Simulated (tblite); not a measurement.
**Geometry relaxation of C2H9FGeO2Si2**

C2H9FGeO2Si2, computed with GFN2-xTB geometry optimisation, gas phase (tblite 0.8.0).

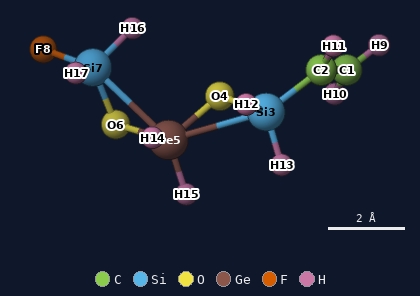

The structure as given in the input (ball-and-stick view, seen at a tilt; atoms are numbered from 1 in the order of the input). Sticks mark near contacts.

Input:
```
{"job": {"xc": "GFN2-xTB", "basis": "xTB", "kind": "relax"}, "charge": 0, "multiplicity": 1}
C      3.301200     0.840900    -0.952000
C      2.722100     0.822900     0.246000
Si     1.361900    -0.357100     0.642400
O      0.031800    -0.031600    -0.423800
Ge    -1.219800    -1.249700     0.022400
O     -2.709200    -0.942300    -0.942600
Si    -3.349100     0.534100    -0.334100
F     -4.748200     0.919500    -1.176000
H      4.104100     1.536500    -1.156100
H      2.955500     0.175100    -1.735900
H      3.071200     1.492100     1.029100
H      0.934300    -0.162000     2.039100
H      1.831000    -1.729100     0.458900
H     -1.533900    -1.187200     1.530600
H     -0.700500    -2.660600    -0.318000
H     -2.378900     1.622200    -0.491100
H     -3.680600     0.388100     1.099200
```

The first line tells a small driver script what to run in tblite; the rest is the geometry in Å.

Launched with:
```bash
OMP_NUM_THREADS=1 python <driver script> task.json out
```

What the program printed:
```
step      E/eV     max force
  0    -741.94750    2.349
  1    -742.18579    1.591
  2    -742.32568    1.918
  3    -742.40099    0.907
  4    -742.45630    0.451
  5    -742.50274    0.663
  6    -742.53344    0.574
  7    -742.57783    0.578
  8    -742.60629    0.531
  9    -742.62865    0.389
 10    -742.64585    0.441
 11    -742.66584    0.374
 12    -742.68776    0.449
 13    -742.71129    0.499
 14    -742.74143    0.503
 15    -742.78223    0.460
 16    -742.81717    0.308
 17    -742.83626    0.325
 18    -742.84975    0.276
 19    -742.86526    0.384
 20    -742.88312    0.423
 21    -742.89921    0.343
 22    -742.90968    0.291
 23    -742.91698    0.220
 24    -742.92491    0.361
 25    -742.93441    0.372
 26    -742.94484    0.228
 27    -742.95190    0.195
 28    -742.95766    0.180
 29    -742.96310    0.228
 30    -742.96675    0.173
 31    -742.96970    0.135
 32    -742.97257    0.131
 33    -742.97536    0.160
 34    -742.97798    0.125
 35    -742.98032    0.114
 36    -742.98275    0.126
 37    -742.98623    0.216
 38    -742.99071    0.231
 39    -742.99518    0.190
 40    -742.99842    0.141
 41    -743.00168    0.123
 42    -743.00477    0.190
 43    -743.00773    0.171
 44    -743.01068    0.121
 45    -743.01327    0.139
 46    -743.01637    0.160
 47    -743.02064    0.267
 48    -743.02210    0.419
 49    -743.03095    0.169
 50    -743.03708    0.099
 51    -743.04245    0.114
 52    -743.04390    0.103
 53    -743.04735    0.100
 54    -743.04982    0.124
 55    -743.05201    0.126
 56    -743.05348    0.080
 57    -743.05484    0.100
 58    -743.05602    0.083
 59    -743.05718    0.108
 60    -743.05830    0.083
 61    -743.05935    0.052
 62    -743.06009    0.060
 63    -743.06108    0.066
 64    -743.06208    0.068
 65    -743.06312    0.063
 66    -743.06397    0.057
 67    -743.06470    0.072
 68    -743.06549    0.072
 69    -743.06648    0.076
 70    -743.06742    0.070
 71    -743.06817    0.060
 72    -743.06873    0.050
 73    -743.06933    0.064
 74    -743.06991    0.067
 75    -743.07065    0.066
 76    -743.07139    0.062
 77    -743.07226    0.071
 78    -743.07315    0.085
 79    -743.07383    0.055
 80    -743.07421    0.048
 81    -743.07451    0.043
 82    -743.07498    0.047
 83    -743.07564    0.066
 84    -743.07654    0.075
 85    -743.07759    0.073
 86    -743.07835    0.064
 87    -743.07901    0.070
 88    -743.08028    0.094
 89    -743.08217    0.137
 90    -743.08495    0.161
 91    -743.08817    0.144
 92    -743.09177    0.157
 93    -743.09555    0.172
 94    -743.09762    0.337
 95    -743.10466    0.217
 96    -743.11137    0.167
 97    -743.12102    0.234
 98    -743.13018    0.295
 99    -743.14233    0.303
100    -743.15560    0.297
101    -743.17009    0.279
102    -743.18078    0.571
103    -743.18633    0.452
104    -743.20124    0.187
105    -743.20608    0.172
106    -743.21252    0.198
107    -743.21535    0.169
108    -743.21849    0.141
109    -743.22181    0.149
110    -743.22521    0.189
111    -743.22896    0.198
112    -743.23222    0.212
113    -743.23590    0.277
114    -743.23871    0.177
115    -743.24208    0.200
116    -743.24434    0.170
117    -743.24612    0.105
118    -743.24757    0.129
119    -743.24945    0.203
120    -743.25165    0.136
121    -743.25419    0.101
122    -743.25575    0.107
123    -743.25679    0.074
124    -743.25758    0.068
125    -743.25832    0.082
126    -743.25931    0.076
127    -743.26011    0.063
128    -743.26078    0.063
129    -743.26132    0.067
130    -743.26184    0.074
131    -743.26242    0.052
132    -743.26291    0.051
133    -743.26327    0.049
134    -743.26362    0.046
135    -743.26403    0.052
136    -743.26445    0.048
137    -743.26482    0.049
138    -743.26518    0.054
139    -743.26559    0.059
140    -743.26608    0.073
141    -743.26667    0.076
142    -743.26732    0.072
143    -743.26795    0.063
144    -743.26844    0.045
145    -743.26881    0.036
146    -743.26881    0.036
147    -743.26894    0.034
148    -743.26924    0.052
149    -743.26946    0.065
150    -743.26984    0.052
151    -743.27013    0.040
152    -743.27039    0.036
153    -743.27060    0.055
154    -743.27082    0.051
155    -743.27103    0.036
156    -743.27121    0.030
157    -743.27139    0.038
158    -743.27159    0.036
159    -743.27178    0.041
160    -743.27198    0.043
161    -743.27219    0.036
162    -743.27242    0.046
163    -743.27265    0.044
164    -743.27286    0.040
165    -743.27310    0.048
166    -743.27341    0.045
167    -743.27378    0.051
168    -743.27412    0.049
169    -743.27436    0.034
170    -743.27456    0.041
171    -743.27481    0.048
172    -743.27520    0.061
173    -743.27576    0.057
174    -743.27637    0.068
175    -743.27678    0.050
176    -743.27710    0.037
177    -743.27748    0.038
178    -743.27780    0.054
179    -743.27807    0.062
180    -743.27837    0.048
181    -743.27868    0.043
182    -743.27895    0.033
183    -743.27922    0.039
184    -743.27952    0.040
185    -743.27978    0.037
186    -743.27998    0.032
187    -743.28008    0.022
188    -743.28016    0.019
189    -743.28024    0.026
190    -743.28032    0.025
191    -743.28039    0.017
192    -743.28044    0.018
193    -743.28049    0.017
194    -743.28055    0.027
195    -743.28062    0.027
196    -743.28069    0.017
197    -743.28072    0.016
198    -743.28075    0.015
199    -743.28079    0.016
200    -743.28083    0.015
201    -743.28087    0.012
202    -743.28090    0.013
203    -743.28092    0.012
204    -743.28096    0.016
205    -743.28101    0.017
206    -743.28106    0.015
207    -743.28110    0.011
208    -743.28112    0.011
209    -743.28114    0.009
210    -743.28114    0.006
211    -743.28115    0.004
212    -743.28115    0.005
213    -743.28116    0.005
214    -743.28116    0.005
215    -743.28117    0.004
216    -743.28117    0.005
217    -743.28118    0.005
218    -743.28118    0.006
219    -743.28118    0.005
220    -743.28119    0.006
221    -743.28119    0.006
222    -743.28120    0.006
223    -743.28120    0.005
224    -743.28121    0.004
```

Trajectory as extended XYZ (Å, eV, eV/Å), 12 frames, from step=0 to step=224:
```
17
Properties=species:S:1:pos:R:3:forces:R:3 step=0 energy=-741.94750
C     3.3012    0.8409   -0.9520   -0.1150   0.1610   0.4090
C     2.7221    0.8229    0.2460    0.4310   0.4450  -0.4910
Si    1.3619   -0.3571    0.6424   -1.2800   0.2900  -0.5320
O     0.0318   -0.0316   -0.4238    0.6900  -1.2320   1.7160
Ge   -1.2198   -1.2497    0.0224   -0.0520  -0.4650  -0.5700
O    -2.7092   -0.9423   -0.9426   -0.1420   1.9090   1.3620
Si   -3.3491    0.5341   -0.3341   -0.5920  -0.5820  -1.0380
F    -4.7482    0.9195   -1.1760    1.6990  -0.6810   0.8890
H     4.1041    1.5365   -1.1561   -0.0310  -0.1900  -0.2380
H     2.9555    0.1751   -1.7359    0.2370   0.2800   0.1220
H     3.0712    1.4921    1.0291   -0.0170  -0.1290  -0.2410
H     0.9343   -0.1620    2.0391   -0.0360  -0.0360  -0.1310
H     1.8310   -1.7291    0.4589   -0.0630  -0.1300  -0.0370
H    -1.5339   -1.1872    1.5306    0.0370   0.1430  -0.4150
H    -0.7005   -2.6606   -0.3180   -0.2260   0.4370  -0.1140
H    -2.3789    1.6222   -0.4911   -0.3310  -0.1380  -0.2430
H    -3.6806    0.3881    1.0992   -0.2070  -0.0820  -0.4470
17
Properties=species:S:1:pos:R:3:forces:R:3 step=20 energy=-742.88312
C     3.3121    0.9102   -1.0362    0.0340   0.0500  -0.0980
C     2.7138    0.8861    0.1424   -0.0710  -0.1190   0.2460
Si    1.5178   -0.4107    0.8049    0.0730  -0.2200   0.0530
O     0.1184   -0.4586   -0.0446    0.0870  -0.0990   0.0240
Ge   -1.2604   -1.4920    0.0926   -0.2250   0.3550   0.0500
O    -2.5055   -0.5749   -0.6700   -0.0640   0.0620   0.1240
Si   -3.3839    0.7404   -0.3377   -0.0570   0.0910   0.1230
F    -4.5894    0.5719   -1.3820    0.0650   0.1370   0.0970
H     4.1049    1.6175   -1.2300   -0.0510   0.0350  -0.1780
H     3.0432    0.2547   -1.8505    0.0250  -0.0110   0.1150
H     3.0591    1.5964    0.8861   -0.0180  -0.0140  -0.0170
H     1.1776   -0.1375    2.2103    0.0410   0.0600  -0.0410
H     2.0906   -1.7720    0.7181    0.0470   0.1550   0.0160
H    -1.6029   -1.6663    1.5503    0.0430  -0.0220  -0.0360
H    -1.1873   -2.7093   -0.7398    0.1670  -0.2400  -0.1710
H    -2.6667    1.9872   -0.5895   -0.0860  -0.1830  -0.1150
H    -3.9485    0.6689    1.0134   -0.0110  -0.0350  -0.1910
17
Properties=species:S:1:pos:R:3:forces:R:3 step=40 energy=-742.99842
C     3.1929    0.9047   -1.0733    0.0900  -0.0820   0.0420
C     2.7131    0.8600    0.1617   -0.0430  -0.0020   0.0000
Si    1.7008   -0.5310    0.9621    0.0040   0.0340  -0.0350
O     0.3175   -0.8102    0.1225    0.0240   0.0300   0.0750
Ge   -1.2467   -1.5398    0.0783    0.0220   0.0250   0.0200
O    -2.3857   -0.3261   -0.3620   -0.0320   0.0580   0.0160
Si   -3.4540    0.8812   -0.3318    0.0280  -0.0670  -0.0430
F    -4.5598    0.5299   -1.4405    0.0630  -0.0170  -0.0280
H     3.8279    1.7118   -1.4159   -0.1060  -0.0050   0.0100
H     3.0115    0.1279   -1.7985   -0.0840  -0.0210   0.0410
H     2.9792    1.6881    0.8134   -0.0670  -0.0800   0.0170
H     1.3391   -0.1314    2.3362    0.0390  -0.0400  -0.1240
H     2.4364   -1.8106    0.9488   -0.0560   0.1290   0.0110
H    -1.6453   -2.0054    1.4594    0.0650  -0.0220  -0.0790
H    -1.2446   -2.5122   -1.0607    0.0090  -0.0090   0.0230
H    -2.7772    2.0841   -0.7676   -0.0050   0.0690  -0.0150
H    -4.2122    0.8911    0.9060    0.0480   0.0000   0.0700
17
Properties=species:S:1:pos:R:3:forces:R:3 step=61 energy=-743.05935
C     2.9226    0.8032   -1.0868    0.0460   0.0070   0.0010
C     2.5721    0.8604    0.1893   -0.0350   0.0150  -0.0030
Si    1.7766   -0.5782    1.1160   -0.0070  -0.0180  -0.0010
O     0.4627   -1.0450    0.2625   -0.0240   0.0050  -0.0010
Ge   -1.1704   -1.4723    0.0148   -0.0370  -0.0120  -0.0270
O    -2.1003   -0.0093    0.0735    0.0080  -0.0050   0.0050
Si   -3.3199    0.9684   -0.3169   -0.0070  -0.0130   0.0330
F    -4.1828    0.2498   -1.4662    0.0060   0.0010   0.0160
H     3.3760    1.6357   -1.6052   -0.0110   0.0000  -0.0100
H     2.7761   -0.0918   -1.6722   -0.0180   0.0440   0.0150
H     2.7497    1.7839    0.7302    0.0140  -0.0400  -0.0190
H     1.3868   -0.1958    2.4764    0.0020   0.0360  -0.0090
H     2.6168   -1.7791    1.1035    0.0420  -0.0040   0.0290
H    -1.6354   -2.3213    1.1637   -0.0440   0.0050   0.0170
H    -1.2362   -2.0508   -1.3652   -0.0010   0.0150  -0.0240
H    -2.8019    2.1846   -0.9159    0.0380  -0.0340   0.0110
H    -4.1993    1.0699    0.8365    0.0240  -0.0040  -0.0330
17
Properties=species:S:1:pos:R:3:forces:R:3 step=81 energy=-743.07451
C     2.8058    0.7920   -1.1178   -0.0250   0.0120   0.0020
C     2.4893    0.8459    0.1675    0.0180  -0.0050   0.0020
Si    1.7592   -0.5858    1.1602    0.0120  -0.0040   0.0040
O     0.4836   -1.2319    0.3658   -0.0120   0.0160   0.0030
Ge   -1.1648   -1.4588   -0.0166   -0.0140  -0.0170  -0.0030
O    -1.9916    0.0509    0.2542    0.0170  -0.0220  -0.0230
Si   -3.2054    0.9682   -0.2792    0.0320   0.0170   0.0060
F    -3.9847    0.1356   -1.4117   -0.0170   0.0120  -0.0230
H     3.2411    1.6272   -1.6476   -0.0080  -0.0060   0.0010
H     2.6339   -0.0965   -1.7050   -0.0180   0.0050   0.0070
H     2.6959    1.7651    0.7038    0.0020   0.0080  -0.0090
H     1.3387   -0.1155    2.4842   -0.0040   0.0040  -0.0170
H     2.6839   -1.7225    1.2268   -0.0120   0.0060   0.0200
H    -1.7611   -2.4256    0.9631    0.0000  -0.0340   0.0270
H    -1.2175   -1.8082   -1.4723    0.0190   0.0010  -0.0200
H    -2.6621    2.1371   -0.9445    0.0050   0.0040  -0.0010
H    -4.1511    1.1345    0.8071    0.0060   0.0050   0.0230
17
Properties=species:S:1:pos:R:3:forces:R:3 step=101 energy=-743.17009
C     2.2040    0.7778   -1.1878   -0.0790   0.1060   0.0820
C     2.2829    0.7857    0.1360    0.0310   0.1490   0.0050
Si    1.5642   -0.4686    1.3587    0.1610   0.0580  -0.0790
O     0.5170   -1.4981    0.6524   -0.1420  -0.0930  -0.1300
Ge   -0.9424   -1.6755   -0.2334   -0.0670   0.0940   0.1810
O    -1.9085   -0.3047    0.2323    0.0120  -0.0760  -0.1780
Si   -2.7524    0.9950   -0.1999   -0.0140  -0.0070  -0.1520
F    -3.8101    0.5385   -1.3306    0.1650   0.0890   0.1560
H     2.6168    1.5756   -1.8010   -0.0660  -0.2530   0.0970
H     1.6922   -0.0178   -1.7144    0.0160   0.0260   0.0050
H     2.8027    1.6225    0.5975    0.0020  -0.0860  -0.0260
H     0.9187    0.2942    2.4363   -0.0220  -0.0650  -0.0320
H     2.5453   -1.4521    1.8213    0.0770   0.0780   0.0580
H    -1.6682   -2.8670    0.3116    0.0480  -0.0240   0.0200
H    -0.6541   -1.6570   -1.7037    0.0290   0.0430  -0.0670
H    -1.9261    2.0166   -0.8277   -0.0320  -0.0790  -0.0160
H    -3.4890    1.3469    0.9902   -0.1200   0.0400   0.0760
17
Properties=species:S:1:pos:R:3:forces:R:3 step=122 energy=-743.25575
C     1.8656    0.8169   -1.1442    0.0250   0.0550   0.0340
C     2.1958    0.7858    0.1375   -0.0190   0.0340  -0.0680
Si    1.3852   -0.3298    1.4231    0.0150  -0.0210   0.0590
O     0.4216   -1.4510    0.7316    0.0100   0.0240  -0.0100
Ge   -0.8506   -1.8299   -0.3620    0.0200  -0.0090   0.0780
O    -2.0559   -0.5983   -0.2312    0.0200   0.0290  -0.0250
Si   -2.4650    0.9599   -0.1783    0.0740  -0.0250   0.0730
F    -3.7026    1.0865   -1.1889   -0.0200   0.0080  -0.0020
H     2.3545    1.4586   -1.8621   -0.0250  -0.0110  -0.0200
H     1.0736    0.1872   -1.5313    0.0160   0.0040  -0.0170
H     2.9928    1.4388    0.4777   -0.0410  -0.0430   0.0060
H     0.5673    0.4688    2.3459    0.0360  -0.0130  -0.0040
H     2.4068   -1.1564    2.0764   -0.0740   0.0090   0.0010
H    -1.4895   -3.0761    0.1624   -0.0130  -0.0030  -0.0170
H    -0.3139   -1.8230   -1.7634   -0.0070  -0.0350  -0.0440
H    -1.4348    1.8340   -0.7141    0.0040   0.0030  -0.0090
H    -2.9580    1.2401    1.1589   -0.0190  -0.0060  -0.0350
17
Properties=species:S:1:pos:R:3:forces:R:3 step=142 energy=-743.26732
C     1.7915    0.8587   -1.1490    0.0030  -0.0380  -0.0260
C     2.1514    0.7859    0.1224    0.0010  -0.0350  -0.0140
Si    1.3195   -0.2958    1.4259   -0.0540   0.0170  -0.0440
O     0.3841   -1.4431    0.7380    0.0150   0.0070   0.0120
Ge   -0.8376   -1.8872   -0.3854   -0.0080   0.0440   0.0380
O    -2.0169   -0.6191   -0.3987    0.0510  -0.0130  -0.0220
Si   -2.3463    0.9411   -0.1669    0.0030   0.0010   0.0420
F    -3.6101    1.2084   -1.1150   -0.0210   0.0070  -0.0310
H     2.2956    1.4832   -1.8710   -0.0130   0.0180  -0.0040
H     0.9653    0.2714   -1.5333    0.0080   0.0020   0.0140
H     2.9886    1.3888    0.4513    0.0070   0.0260   0.0240
H     0.4884    0.5509    2.2911   -0.0180  -0.0210   0.0120
H     2.2857   -1.1111    2.1608    0.0310  -0.0020   0.0040
H    -1.5178   -3.0899    0.1894   -0.0090   0.0030  -0.0170
H    -0.2492   -1.9875   -1.7657   -0.0080  -0.0090   0.0120
H    -1.2919    1.8153   -0.6507    0.0130   0.0080  -0.0150
H    -2.8073    1.1422    1.1947    0.0000  -0.0150   0.0160
17
Properties=species:S:1:pos:R:3:forces:R:3 step=162 energy=-743.27242
C     1.7804    0.8441   -1.1587    0.0040   0.0070   0.0140
C     2.1284    0.7893    0.1170   -0.0060   0.0050   0.0170
Si    1.3099   -0.2968    1.4258    0.0110  -0.0200   0.0070
O     0.3930   -1.4675    0.7523    0.0050   0.0050  -0.0020
Ge   -0.8260   -1.8902   -0.3832    0.0030   0.0200   0.0030
O    -1.9653   -0.5914   -0.4449    0.0060   0.0210  -0.0140
Si   -2.3274    0.9528   -0.1622    0.0260   0.0200  -0.0180
F    -3.5985    1.2315   -1.0987    0.0000  -0.0130  -0.0190
H     2.2731    1.4790   -1.8799   -0.0040  -0.0040   0.0000
H     0.9685    0.2390   -1.5434   -0.0050  -0.0190  -0.0070
H     2.9478    1.4137    0.4542   -0.0120   0.0090  -0.0080
H     0.4537    0.5172    2.2991    0.0170  -0.0010  -0.0120
H     2.3124   -1.0791    2.1561   -0.0370   0.0090  -0.0230
H    -1.5538   -3.0654    0.1869   -0.0070  -0.0180   0.0110
H    -0.2250   -2.0278   -1.7536    0.0040  -0.0050   0.0010
H    -1.2840    1.8509   -0.6304   -0.0050  -0.0050   0.0050
H    -2.7941    1.1128    1.2015    0.0000  -0.0120   0.0440
17
Properties=species:S:1:pos:R:3:forces:R:3 step=183 energy=-743.27922
C     1.7614    0.7978   -1.1723    0.0100  -0.0110   0.0070
C     2.0593    0.8251    0.1172    0.0020  -0.0280  -0.0020
Si    1.3046   -0.3062    1.4265   -0.0150   0.0030   0.0020
O     0.3911   -1.4892    0.7687   -0.0010   0.0210  -0.0270
Ge   -0.8144   -1.8868   -0.3928    0.0060  -0.0010   0.0050
O    -1.8264   -0.4998   -0.5915    0.0040  -0.0140  -0.0100
Si   -2.2810    0.9823   -0.1549   -0.0190  -0.0320   0.0030
F    -3.5689    1.2554   -1.0696   -0.0110   0.0180  -0.0110
H     2.2149    1.4572   -1.8974   -0.0110  -0.0010  -0.0010
H     1.0375    0.0931   -1.5667    0.0150   0.0250   0.0190
H     2.7957    1.5434    0.4609   -0.0310  -0.0110  -0.0040
H     0.4566    0.4825    2.3314    0.0130  -0.0070  -0.0100
H     2.3282   -1.0895    2.1212    0.0070   0.0100  -0.0030
H    -1.6363   -2.9843    0.2156    0.0090   0.0280  -0.0110
H    -0.1862   -2.1459   -1.7353   -0.0100   0.0060   0.0370
H    -1.2871    1.9675   -0.5400    0.0320   0.0050  -0.0170
H    -2.7561    1.0095    1.2167    0.0010  -0.0120   0.0240
17
Properties=species:S:1:pos:R:3:forces:R:3 step=203 energy=-743.28092
C     1.7597    0.7880   -1.1735    0.0060  -0.0010   0.0010
C     2.0423    0.8358    0.1184   -0.0090   0.0050   0.0030
Si    1.3029   -0.3042    1.4267    0.0020  -0.0020   0.0040
O     0.3821   -1.4782    0.7648   -0.0050   0.0090  -0.0040
Ge   -0.8196   -1.8819   -0.3963    0.0040  -0.0090   0.0010
O    -1.8083   -0.4874   -0.6508   -0.0030   0.0030  -0.0020
Si   -2.2663    0.9760   -0.1571    0.0040   0.0080   0.0000
F    -3.5591    1.2855   -1.0534    0.0020   0.0000   0.0000
H     2.1963    1.4561   -1.9005   -0.0040  -0.0020  -0.0040
H     1.0627    0.0565   -1.5650    0.0000   0.0050  -0.0110
H     2.7464    1.5839    0.4638    0.0000  -0.0060   0.0080
H     0.4622    0.4738    2.3452   -0.0030   0.0070   0.0030
H     2.3359   -1.0878    2.1065    0.0040  -0.0010  -0.0020
H    -1.6669   -2.9462    0.2312    0.0040  -0.0040  -0.0030
H    -0.1785   -2.1797   -1.7206   -0.0020  -0.0090   0.0000
H    -1.2673    1.9669   -0.5204   -0.0020  -0.0050   0.0040
H    -2.7316    0.9548    1.2190    0.0020   0.0030   0.0020
17
Properties=species:S:1:pos:R:3:forces:R:3 step=224 energy=-743.28121
C     1.7603    0.7949   -1.1748    0.0010  -0.0010  -0.0010
C     2.0383    0.8391    0.1183    0.0000   0.0010   0.0000
Si    1.2979   -0.3011    1.4256   -0.0010   0.0020   0.0010
O     0.3720   -1.4713    0.7649    0.0010  -0.0010   0.0010
Ge   -0.8248   -1.8876   -0.3959    0.0000   0.0010  -0.0010
O    -1.8200   -0.4971   -0.6531   -0.0020   0.0010   0.0000
Si   -2.2608    0.9714   -0.1572    0.0020   0.0000   0.0020
F    -3.5522    1.2946   -1.0508    0.0020  -0.0030   0.0010
H     2.2019    1.4631   -1.8989   -0.0030   0.0010   0.0000
H     1.0617    0.0681   -1.5723    0.0000   0.0000   0.0010
H     2.7447    1.5832    0.4678    0.0000  -0.0020   0.0000
H     0.4632    0.4800    2.3475   -0.0030  -0.0010  -0.0010
H     2.3319   -1.0875    2.1011    0.0000   0.0010  -0.0020
H    -1.6658   -2.9562    0.2334    0.0010   0.0020  -0.0010
H    -0.1805   -2.1896   -1.7179   -0.0010   0.0000   0.0000
H    -1.2531    1.9529   -0.5204    0.0020   0.0000  -0.0010
H    -2.7216    0.9550    1.2207   -0.0010   0.0010  -0.0010
```

Key numbers:

```json
{"quantity": "outcome", "value": "converged"}
{"quantity": "total energy", "value": "−743.2812 eV"}
{"quantity": "hardware", "value": "1 CPU thread, shared host"}
{"quantity": "wall time", "value": "1.6 s"}
{"quantity": "peak memory", "value": "0.21 GiB"}
```

Hardware: one thread of Arm Neoverse V2. The machine was shared with other jobs.
